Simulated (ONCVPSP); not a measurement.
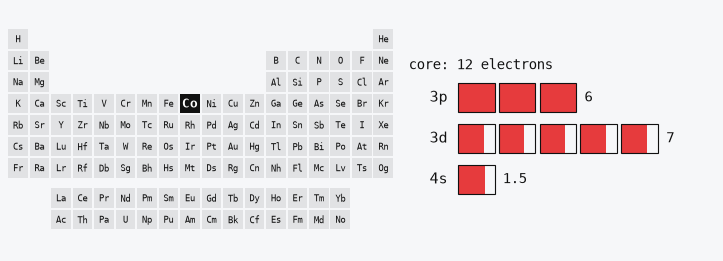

*Left, the place of cobalt in the periodic table; right, the valence shells of the reference configuration: a box for each of the 2l + 1 orbitals, shaded by the share of the shell that is filled, with the electron count at the right.*

Run report: Co, pseudopotential generation

Cobalt (Co, Z = 27), core [Ne] 3s2, reference valence 3p6 3d7 4s1.5 (an ion of charge +0.5), valence charge 15. Computed at this level: ONCV potential, PBE, scalar-relativistic, made with ONCVPSP 4.0.1.

### Input file
```
# ATOM AND REFERENCE CONFIGURATION
# atsym  z   nc   nv     iexc    psfile
  Co 27.00    4    3        4      upf
#
#   n    l    f
    1    0    2.00
    2    0    2.00
    2    1    6.00
    3    0    2.00
    3    1    6.00
    3    2    7.00
    4    0    1.50
#
# PSEUDOPOTENTIAL AND OPTIMIZATION
# lmax
    2
#
#   l,   rc,      ep,       ncon, nbas, qcut
    0    2.40    0.00    3    7    3.00
    1    1.10    0.00    4    7   14.90
    2    0.90    0.00    5   10   14.30
#
# LOCAL POTENTIAL
# lloc, lpopt,  rc(5),   dvloc0
    4    5    0.65    0.00
#
# VANDERBILT-KLEINMAN-BYLANDER PROJECTORs
# l, nproj, debl
    0    2    2.30
    1    2    1.90
    2    2    1.60
#
# MODEL CORE CHARGE
# icmod, fcfact, rcfact
    3    3.25    1.75
#
# LOG DERIVATIVE ANALYSIS
# epsh1, epsh2, depsh
   -4.00    5.00    0.02
#
# OUTPUT GRID
# rlmax, drl
    6.00    0.01
#
# TEST CONFIGURATIONS
# ncnf
    4
# nvcnf
#   n    l    f
    3
    3    1    6.00
    3    2    7.00
    4    0    2.00
#
    3
    3    1    6.00
    3    2    7.00
    4    0    1.00
#
    3
    3    1    6.00
    3    2    7.00
    4    0    0.00
#
    3
    3    1    6.00
    3    2    7.50
    4    0    1.50
#
```

Hardware: 1 CPU thread, shared host.

Run as:
```bash
oncvpsp.x < Co.dat > Co.out
```

### Log (extracts)
```
ONCVPSP  (Optimized Norm-Conservinng Vanderbilt PSeudopotential)
scalar-relativistic version 4.0.1

#   n    l    f        energy (Ha)
    1    0    2.00    -2.7919677E+02
    2    0    2.00    -3.3190148E+01
    2    1    6.00    -2.8447463E+01
    3    0    2.00    -3.9180368E+00
    3    1    6.00    -2.5671013E+00
    3    2    7.00    -4.5536925E-01
    4    0    1.50    -3.3034978E-01

Reference configufation results
  iterations    28
  all-electron total energy (Ha)   -1.39301356D+03

Begin loop to  construct optimized pseudo wave functions
and semi-local pseudopoentials for all angular momenta

   Wellstate for l =  0  n =  6
     eigenvalue =   1.9697
     asymptotic potential =   2.4697
     half-point radius =  4.0781

Calculating optimized projector #   1

 for l=   0

    Fraction of norm inside rc  0.419705
    Optimizing pswf for qcut=   3.00 a_B^-1,  ecut=   4.50 Ha
    Residual kinetic energy error=  3.53D-04 Ha

    Energy error per electron        Cutoff
         Ha          eV             Ha
         0.01000     0.27211        2.31
         0.00100     0.02721        3.85
         0.00010     0.00272       12.43
         0.00001     0.00027       29.87

Calculating optimized projector #   2

 for l=   0

    Fraction of norm inside rc  0.150660
    Optimizing pswf for qcut=   3.00 a_B^-1,  ecut=   4.50 Ha
    Residual kinetic energy error=  3.66D-02 Ha

    Energy error per electron        Cutoff
         Ha          eV             Ha
         0.01000     0.27211        5.87
         0.00100     0.02721       20.19
         0.00010     0.00272       33.46
         0.00001     0.00027       57.30

WARNING wellstate: negative energy specified for n= 4 l=  1
WARNING scattering state with energy  0.25000000
WARNING will be used for the first projector

   Wellstate for l =  1  n =  4
     eigenvalue =   0.2500
     asymptotic potential =   0.7500
     half-point radius =  2.5156

Calculating optimized projector #   1

 for l=   1

    Fraction of norm inside rc  0.823442
    Optimizing pswf for qcut=  14.88 a_B^-1,  ecut= 110.75 Ha
    Residual kinetic energy error=  5.98D-08 Ha

    Energy error per electron        Cutoff
         Ha          eV             Ha
         0.01000     0.27211       28.55
         0.00100     0.02721       35.91
         0.00010     0.00272       55.73
         0.00001     0.00027       76.28

Calculating optimized projector #   2

 for l=   1

    Fraction of norm inside rc  0.055367
    Optimizing pswf for qcut=  14.88 a_B^-1,  ecut= 110.75 Ha
    Residual kinetic energy error=  4.97D-09 Ha

    Energy error per electron        Cutoff
         Ha          eV             Ha
         0.01000     0.27211       22.81
         0.00100     0.02721       31.10
         0.00010     0.00272       39.11
         0.00001     0.00027       70.95

   Wellstate for l =  2  n =  4
     eigenvalue =   1.1446
     asymptotic potential =   1.6446
     half-point radius =  2.5123

Calculating optimized projector #   1

 for l=   2

    Fraction of norm inside rc  0.490568
    Optimizing pswf for qcut=  14.28 a_B^-1,  ecut= 102.02 Ha
    Residual kinetic energy error=  6.22D-04 Ha

    Energy error per electron        Cutoff
         Ha          eV             Ha
         0.01000     0.27211       81.19
         0.00100     0.02721       97.90
         0.00010     0.00272      316.16
         0.00001     0.00027      467.64

Calculating optimized projector #   2

 for l=   2

    Fraction of norm inside rc  0.104301
    Optimizing pswf for qcut=  14.28 a_B^-1,  ecut= 102.02 Ha
    Residual kinetic energy error=  2.72D-04 Ha

    Energy error per electron        Cutoff
         Ha          eV             Ha
         0.01000     0.27211       74.98
         0.00100     0.02721       93.27
         0.00010     0.00272      115.37
         0.00001     0.00027      247.10

Construct Vanderbilt / Kleinmman-Bylander projectors

B matrix Hermiticity error, ll=   0
   1   2   -9.3411E-05

  Orthonormal projector coefficients  1.2376E+01  9.7130E-01

B matrix Hermiticity error, ll=   1
   1   2    3.6373E-04

  Orthonormal projector coefficients  1.3544E+01  1.9649E+00

B matrix Hermiticity error, ll=   2
   1   2    2.0983E-04

  Orthonormal projector coefficients -1.5878E+01 -5.1287E+00

Model core correction analysis
  based on d2Exc/dn_idn_j

d2excae - all-electron derivatives

   -3.841035D-02   -2.865142D-02   -2.669463D-03
   -2.865167D-02   -2.638684D-02   -7.793732D-03
   -2.668798D-03   -7.791332D-03   -3.694271D-02

d2excps - pseudofunction derivatives with no core correction

   -4.407040D-02   -3.517477D-02   -2.585075D-03
   -3.517512D-02   -3.119145D-02   -7.985618D-03
   -2.584364D-03   -7.982993D-03   -3.676885D-02

rms 2nd derivative error    3.948951E-03

rmatch, rhocmatch    0.3991   50.1076

Teter function model core charge with specified parameters

d2excps - pseudofunction derivatives with core correction

   -3.889981D-02   -3.092092D-02   -2.552139D-03
   -3.092119D-02   -2.758435D-02   -7.957388D-03
   -2.551428D-03   -7.954762D-03   -3.676835D-02

rms 2nd derivative error    1.158849E-03

Pseudoatom total energy -107.394034

Diagnostic tests using Vanderbilt-Kleinman-Bylander pseudopotentials
  1 or more projectors used as specified by nproj input data

   l    rcore       rmatch      e in        delta e   norm test  slope test

   0   2.4012219   2.4741282  -0.3303498   0.0000241   1.0000466   1.0005553
   0   2.4012219   2.4741282   1.9696502   0.0001807   1.0000648   1.0000648

   1   1.1033030   1.1368017  -2.5671013  -0.0000115   1.0001698   1.0001966
   1   1.1033030   1.1368017   0.2500000   0.0000374   1.0003956   1.0003956

   2   0.9002507   0.9275842  -0.4553693   0.0000100   1.0001279   1.0001077
   2   0.9002507   0.9275842   1.1446307  -0.0000194   1.0003466   1.0003466

 Testing for bound ghosts
   n   l    E NL Schr. Eq   E Basis Diag.   E Cutoff

       0                       -9.014868     32.41  WARNING - GHOST(-)
   1   0       -0.330326       -0.328536     32.41

   2   1       -2.567113       -2.566915    183.14

   3   2       -0.455359       -0.413469    683.02

 Testing for highly-localized positive-energy ghosts
       l    <radius>/rc     E Basis Diag.   E Cutoff

Test configuration 0

   n   l     f        eae           eps        diff
   1   0  2.0000 -279.19677447
   2   0  2.0000  -33.19014787
   2   1  6.0000  -28.44746256
   3   0  2.0000   -3.91803679
   3   1  6.0000   -2.56710128   -2.56711278   -1.15D-05
   3   2  7.0000   -0.45536925   -0.45535928    9.97D-06
   4   0  1.5000   -0.33034978   -0.33032571    2.41D-05

    Total energies and differences
      AE_ref= -1.39301356D+03  AE_tst= -1.39301356D+03  dif=  0.00D+00
      PS_ref= -1.07394034D+02  PS_tst= -1.07394034D+02  dif= -5.68D-13
      PSP excitation error=  5.68D-13

Test configuration 1

   n   l     f        eae           eps        diff
   1   0  2.0000 -279.04129361
   2   0  2.0000  -33.03777093
   2   1  6.0000  -28.29482653
   3   0  2.0000   -3.76330270
   3   1  6.0000   -2.41210144   -2.41272656   -6.25D-04
   3   2  7.0000   -0.30149814   -0.30186185   -3.64D-04
   4   0  2.0000   -0.20102196   -0.20087669    1.45D-04

    Total energies and differences
      AE_ref= -1.39301356D+03  AE_tst= -1.39314596D+03  dif= -1.32D-01
      PS_ref= -1.07394034D+02  PS_tst= -1.07526392D+02  dif= -1.32D-01
      PSP excitation error= -3.50D-05

Test configuration 2

   n   l     f        eae           eps        diff
   1   0  2.0000 -279.36759378
   2   0  2.0000  -33.35691557
   2   1  6.0000  -28.61456758
   3   0  2.0000   -4.08745788
   3   1  6.0000   -2.73676600   -2.73609338    6.73D-04
   3   2  7.0000   -0.62324404   -0.62284965    3.94D-04
   4   0  1.0000   -0.46903058   -0.46930514   -2.75D-04

    Total energies and differences
      AE_ref= -1.39301356D+03  AE_tst= -1.39281409D+03  dif=  1.99D-01
      PS_ref= -1.07394034D+02  PS_tst= -1.07194485D+02  dif=  2.00D-01
      PSP excitation error= -7.44D-05

Test configuration 3

   n   l     f        eae           eps        diff
   1   0  2.0000 -279.74961545
   2   0  2.0000  -33.72818336
   2   1  6.0000  -28.98672406
   3   0  2.0000   -4.46431717
   3   1  6.0000   -3.11384592   -3.11180067    2.05D-03
   3   2  7.0000   -0.99457889   -0.99351205    1.07D-03

    Total energies and differences
      AE_ref= -1.39301356D+03  AE_tst= -1.39219723D+03  dif=  8.16D-01
      PS_ref= -1.07394034D+02  PS_tst= -1.06576705D+02  dif=  8.17D-01
      PSP excitation error= -9.98D-04

Test configuration 4

   n   l     f        eae           eps        diff
   1   0  2.0000 -278.94652011
   2   0  2.0000  -32.93115435
   2   1  6.0000  -28.18933915
   3   0  2.0000   -3.66790455
   3   1  6.0000   -2.31946675   -2.31886127    6.05D-04
   3   2  7.5000   -0.22212581   -0.22199437    1.31D-04
   4   0  1.5000   -0.17973602   -0.17998389   -2.48D-04

    Total energies and differences
      AE_ref= -1.39301356D+03  AE_tst= -1.39318126D+03  dif= -1.68D-01
      PS_ref= -1.07394034D+02  PS_tst= -1.07561682D+02  dif= -1.68D-01
      PSP excitation error= -4.51D-05
```

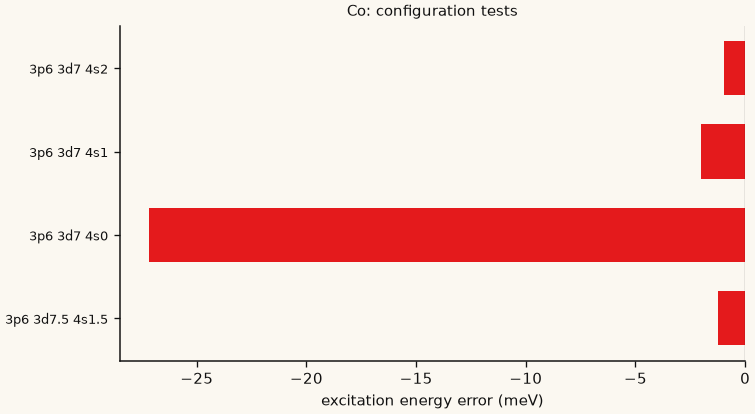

*Errors, all-electron minus pseudo, of the energies of valence configurations relative to the unpolarised reference 3p6 3d7 4s1.5.*

- Worst configuration: 3p6 3d7 4s0 (charge +2): the error is -27 meV on an all-electron energy of +22.21 eV relative to the reference, or 0.12 %.
- Errors in meV: 3p6 3d7 4s2: -1.0; 3p6 3d7 4s1: -2.0; 3p6 3d7 4s0: -27; 3p6 3d7.5 4s1.5: -1.2.
- Configurations within 10 meV and within 50 meV: 3 and 4 of 4. The potential isn't sound: its ghost test gives GHOST(-) flagged for s at -245.3 eV; no localised positive-energy state flagged.

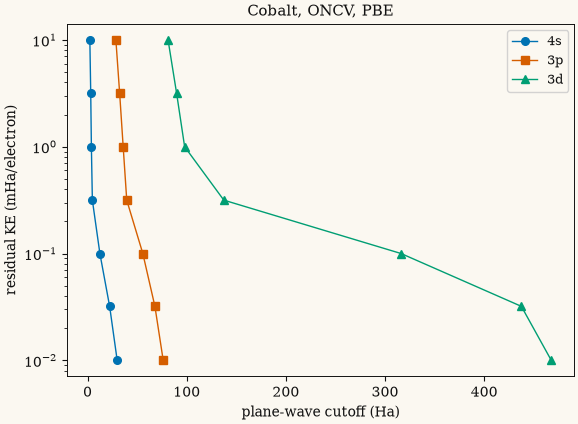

*Residual kinetic energy of the pseudo-waves (the first of each channel, and further valence shells) beyond the plane-wave cutoff, as the generator prints it.*

- Hardest wave at 1 mHa per electron: 3d, with rc = 0.90 bohr and qcut = 14.3 1/bohr. The optimisation minimises, but can't always remove, the kinetic energy above qcut²/2 = 102.2 Ha, and a larger rc would as a rule soften the wave at some cost in transferability.
- Cutoffs for the occupied states: 98 Ha for 1 mHa and 316 Ha for 0.1 mHa per electron. The first is set by 3d.
- Cutoffs for 1 mHa per electron: 3d: 98 Ha; 3p: 36 Ha; 4s: 3.9 Ha.

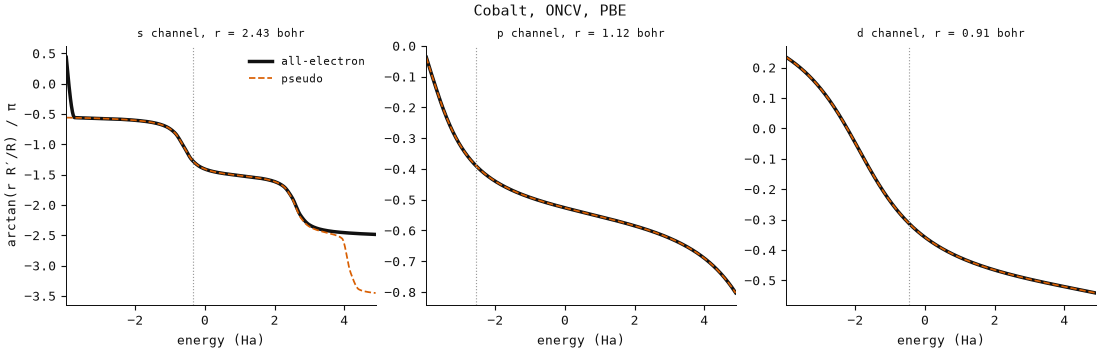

*Unwrapped phase arctan(r R′/R) in units of π against energy, all-electron (solid) and pseudo (dashed); the pseudo phase is matched to the all-electron one at the reference energy. Here R(r) is the radial function. A near-vertical step is a level narrower than the spacing of the points behind the curves. The dotted line marks the reference energy of the channel. Not drawn: f: not judged.*

- Range over which the phases agree within 0.05 rad: s: between about -3.9 and 2.5 Ha; p: over the whole range drawn; d: over the whole range drawn.
- Ghost states: Going away from the reference energies, the phases part by more than π/2 in: s at about 4.1 Ha (above its reference energy, pseudo phase lower); s at about -3.9 Ha (below its reference energy, pseudo phase lower, at the 3s core level, which only the all-electron atom has). Such a step is either a state that only one of the two atoms has or an ordinary level shifted in energy. The separate test gives: GHOST(-) flagged for s at -245.3 eV; no localised positive-energy state flagged. The bound ghosts lie below the range of the plot.

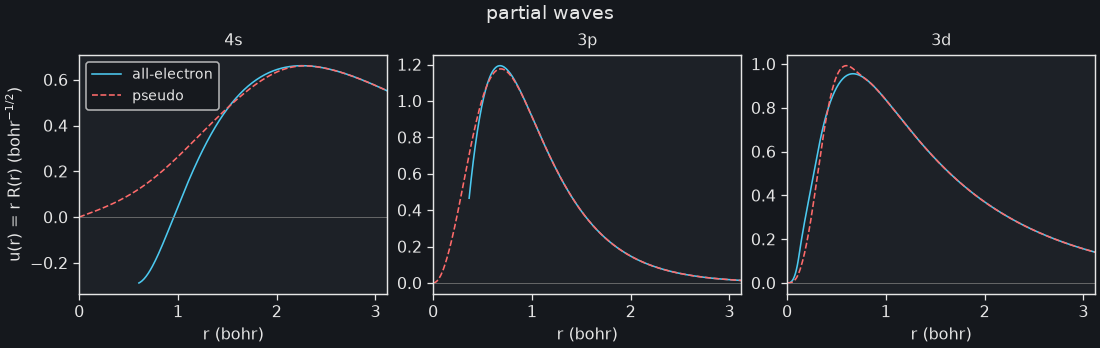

*All-electron valence functions (solid) with their pseudo partners (dashed). The innermost oscillations of some all-electron curves aren't drawn. Reference configuration 3p6 3d7 4s1.5.*

- Matching radii: 4s at 2.40 bohr; 3p at 1.10 bohr; 3d at 0.90 bohr. The curves merge smoothly, so the plot gives these only roughly.
- Nodes of the pseudo-waves: 4s has no node; 3p has no node; 3d has no node.
- Cutoffs needed: 98 Ha (loose) and 316 Ha (tight), as the cutoffs at which the residual kinetic energy of the hardest occupied pseudo-wave falls to 1 and 0.1 mHa per electron.

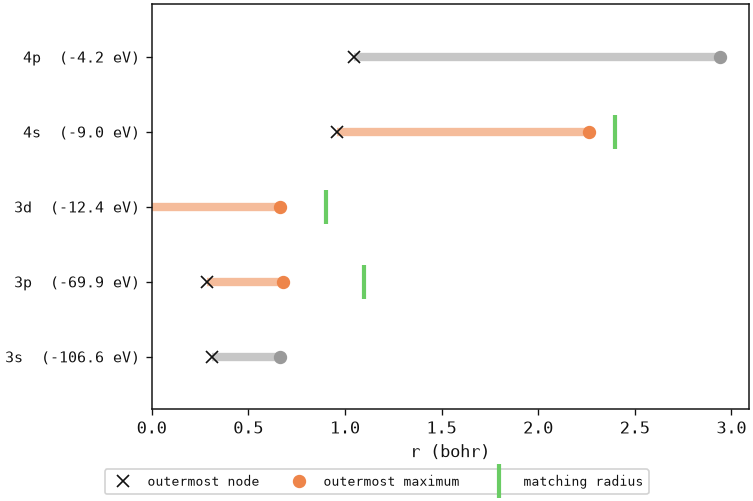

*Outer shells of the all-electron reference atom: each bar runs from the outermost node (or the nucleus) to the outermost maximum of u(r); the tick is the radius chosen for the pseudo-wave. Shells without a tick have no pseudo-wave of their own. Levels, nodes and maxima are from ld1.x, scalar-relativistic.*

- Radii against the shells: 3p: 1.10 bohr, outside the maximum; 3d: 0.90 bohr, outside the maximum; 4s: 2.40 bohr, outside the maximum.

### Summary

- outcome: generated, with a ghost state
- cutoffs needed: 98 Ha and 316 Ha (the cutoffs at which the residual kinetic energy of the hardest occupied pseudo-wave falls to 1 and 0.1 mHa per electron)
- ghost test: GHOST(-) flagged for s at -245.3 eV; no localised positive-energy state flagged
- largest excitation error: -27 meV (all-electron minus pseudo) for 3p6 3d7 4s0, out of 4 test configurations
- rms error of d²Exc/dni dnj: 3.95 mHa without and 1.16 mHa with the model core
- range over which the phases arctan(r R′/R) at the test radius agree within 0.05 rad (a looser test near the poles than one of phase shifts): s: between about -3.9 and 2.5 Ha; p: over the whole range computed; d: over the whole range computed; f: not judged, local potential alone
- wall time: 4.2 s

### Remarks

The potential has a bound ghost state, so it can't be used as it stands. Warnings of the program, in the generation or the tests: wellstate: negative energy specified for n= 4 l= 1.
